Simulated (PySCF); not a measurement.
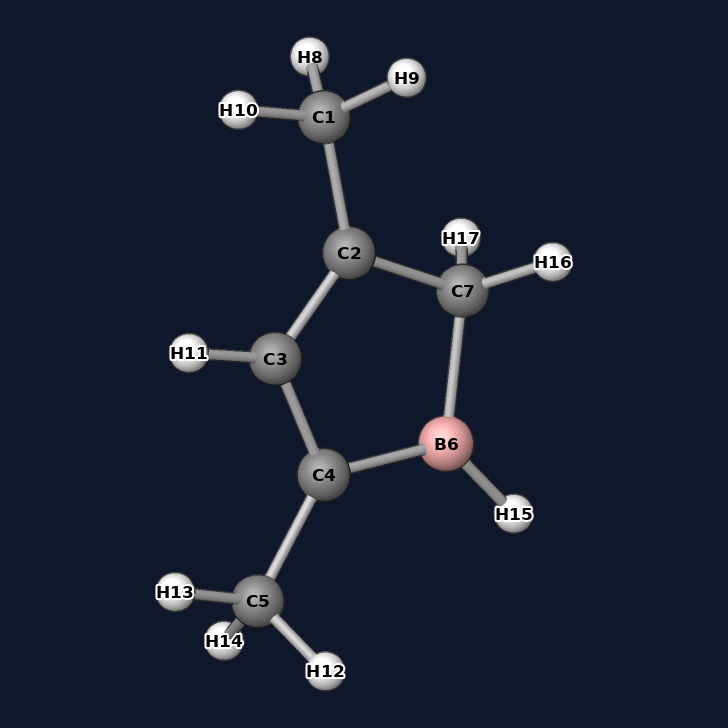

The questions are on Mulliken spin populations. State: neutral, doublet. The geometry was computed by an optimisation with GFN2-xTB. No frequency run is at hand to confirm it as a minimum. Properties computed with UKS B3LYP, pcH-1 on B C H, non-relativistic (PySCF 2.14.0).

List the Mulliken spin populations.

```json
{"atom": "C1", "value (e)": "−0.04"}
{"atom": "C2", "value (e)": "0.49"}
{"atom": "C3", "value (e)": "−0.17"}
{"atom": "C4", "value (e)": "0.49"}
{"atom": "C5", "value (e)": "−0.04"}
{"atom": "B6", "value (e)": "0.23"}
{"atom": "C7", "value (e)": "−0.04"}
{"atom": "H8", "value (e)": "0.03"}
{"atom": "H9", "value (e)": "0.02"}
{"atom": "H10", "value (e)": "0.00"}
{"atom": "H11", "value (e)": "0.00"}
{"atom": "H12", "value (e)": "0.02"}
{"atom": "H13", "value (e)": "0.00"}
{"atom": "H14", "value (e)": "0.02"}
{"atom": "H15", "value (e)": "−0.01"}
{"atom": "H16", "value (e)": "0.00"}
{"atom": "H17", "value (e)": "0.00"}
```

Mulliken values depend strongly on the basis set. The geometry is semi-empirical. Around B such bond lengths and angles can be off by a tenth of an ångström or more and by several degrees, and values that hang on the shape move with them.

Cost: the PySCF run behind this (17 atoms in its input) needed 77 s of wall time on one thread of Arm Neoverse V1, with a peak memory of 1 GiB. The host was shared, so the time is rough.
